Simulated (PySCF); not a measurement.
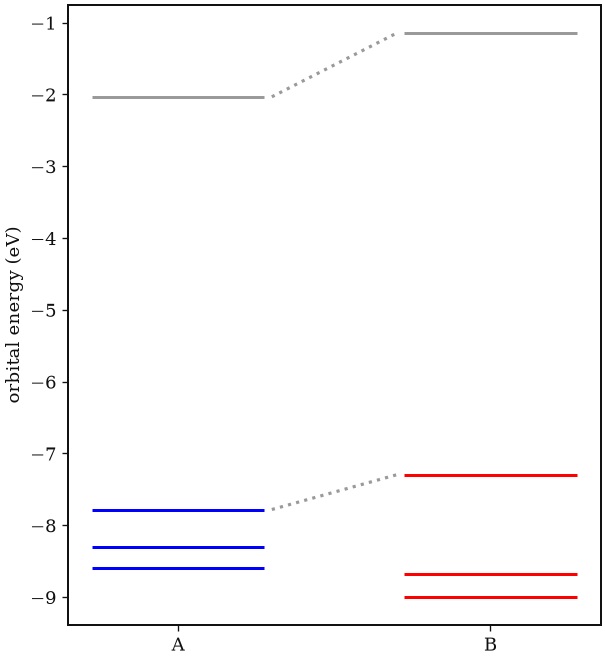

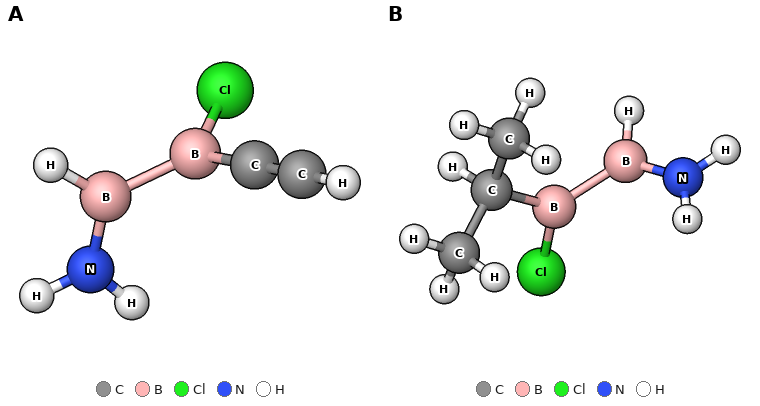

Related molecules: A is C₂H₄B₂ClN, SMILES C#CB(Cl)BN; B is C₃H₁₀B₂ClN, SMILES CC(C)B(Cl)BN. Frontier orbital energies, PBE0/def2-SVPD in PySCF, at a GFN2-xTB geometry (no frequency check); drawn are at most three filled levels and, in grey, the LUMO with any level within 0.03 eV of it; dotted lines join the HOMOs and the LUMOs.

> What does the change do to the frontier levels?

From A to B the HOMO rises by 0.48 eV and the LUMO rises by 0.89 eV, so the separation goes from 5.75 to 6.15 eV.

Caveats, for all or some of the runs: one conformer of a flexible molecule; the tight-binding geometry is rougher than a DFT one and adds to the error.

Timing: of two timed runs behind this (TDDFT PBE0/def2-SVPD; inputs of 10 to 17 atoms), the shorter needed 29 s of wall time and the longer 91 s, on one thread of Arm Neoverse N1. The hosts were shared with other jobs.
